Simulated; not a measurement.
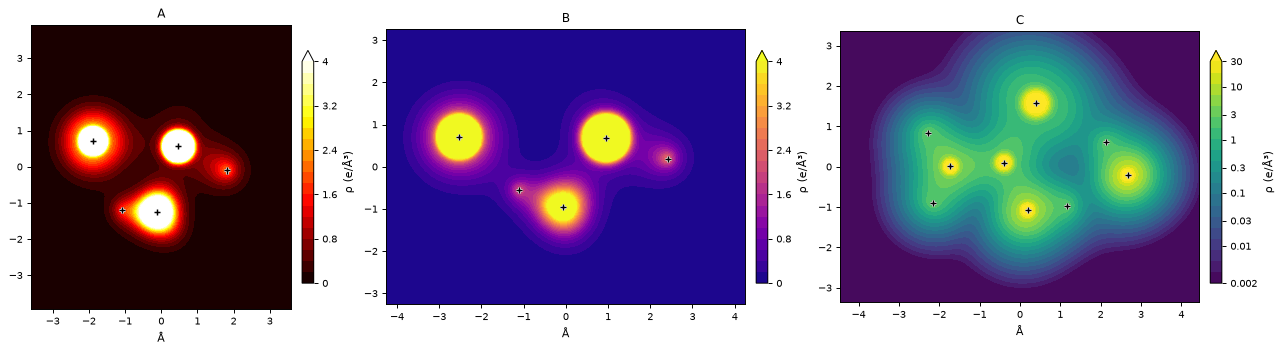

The total electron density of 3 systems, each on a plane through atoms (crosses mark nuclei in the plane).

Theory: RKS PBE0-D4/def2-TZVPP.

System 1: HF···CH3NOS, the molecular plane. The product side of a reaction path; geometry: PBE0-D4/def2-TZVP; a saddle point, not a minimum.

```yaml
atoms:
  - { symbol: H, position_ang: [-2.0635, -0.4692, 0.6419] }
  - { symbol: S, position_ang: [-1.1541, 1.1422, -0.0618] }
  - { symbol: C, position_ang: [0.2703, 0.2684, -0.1461] }
  - { symbol: N, position_ang: [1.4102, 0.7997, -0.5821] }
  - { symbol: O, position_ang: [0.4066, -0.9934, 0.1987] }
  - { symbol: H, position_ang: [-0.4566, -1.3470, 0.5143] }
  - { symbol: F, position_ang: [-2.0856, -1.4004, 0.9261] }
  - { symbol: H, position_ang: [1.4272, 1.7589, -0.8736] }
  - { symbol: H, position_ang: [2.2456, 0.2408, -0.6175] }
```

System 2: GeH6N···Br, the plane of atoms Ge1, N7 and H6. The product side of a reaction path; geometry: PBE0-D4/def2-TZVP; a saddle point, not a minimum.

```yaml
atoms:
  - { symbol: Ge, position_ang: [-0.7789, 0.0091, -0.7829] }
  - { symbol: Br, position_ang: [2.6915, 0.0501, -0.4868] }
  - { symbol: H, position_ang: [-0.3193, -1.2606, -1.4805] }
  - { symbol: H, position_ang: [-2.2757, -0.0249, -0.4270] }
  - { symbol: H, position_ang: [-0.3619, 1.3291, -1.4104] }
  - { symbol: H, position_ang: [1.1732, -0.0004, 0.6295] }
  - { symbol: N, position_ang: [0.0892, -0.0231, 0.9485] }
  - { symbol: H, position_ang: [-0.0982, -0.8649, 1.4843] }
  - { symbol: H, position_ang: [-0.1199, 0.7857, 1.5255] }
```

System 3: CH7ClOSi, the plane of atoms Cl2, Si1 and O7. A transition-state structure; geometry: PBE0-D4/def2-TZVP.

| atom | x (Å) | y (Å) | z (Å) |
| --- | --- | --- | --- |
| Si | -0.2880 | -0.0531 | -0.5047 |
| Cl | 2.0144 | 0.3775 | -0.8135 |
| H | -0.3504 | -0.3652 | -1.9519 |
| H | -1.7451 | 0.2869 | -0.2543 |
| C | 0.0212 | -1.3963 | 0.7412 |
| H | 0.8708 | 1.9813 | -0.2003 |
| O | -0.0395 | 1.7520 | 0.1056 |
| H | 0.8678 | -2.0197 | 0.4564 |
| H | -0.8779 | -2.0065 | 0.8584 |
| H | 0.2483 | -0.9425 | 1.7100 |
| H | -0.7217 | 2.3858 | -0.1468 |

**Which map belongs to which system?**

Panel A is system 3, CH7ClOSi: the plane holds Si, Cl, H and O. Si–O (1.92 Å): ρ at the midpoint is about 0.62 e/Å³. Panel B is system 2, GeH6N···Br: the plane holds Ge, Br, H and N. Br2···H6 (1.89 Å): the density falls to about 0.47 e/Å³ on the way. Panel C is system 1, HF···CH3NOS: the plane holds H, S, C, N, O and F. F7···H6 (1.68 Å): the density falls to about 0.29 e/Å³ on the way; by its geometry a hydrogen bond between the two molecules, with no shared pair.

Timing: 3 timed runs behind this (PBE0-D4/def2-TZVPP; inputs of 9 to 11 atoms) took 2.5 to 3.3 s of wall time each, on 4 threads of Arm Neoverse V1. Launch command: `dft run in.yaml --threads 4 --pin off --events-out ev --progress --plain --max-ram 9574MiB`. The hosts were shared, so the times are rough. The program was a development build.
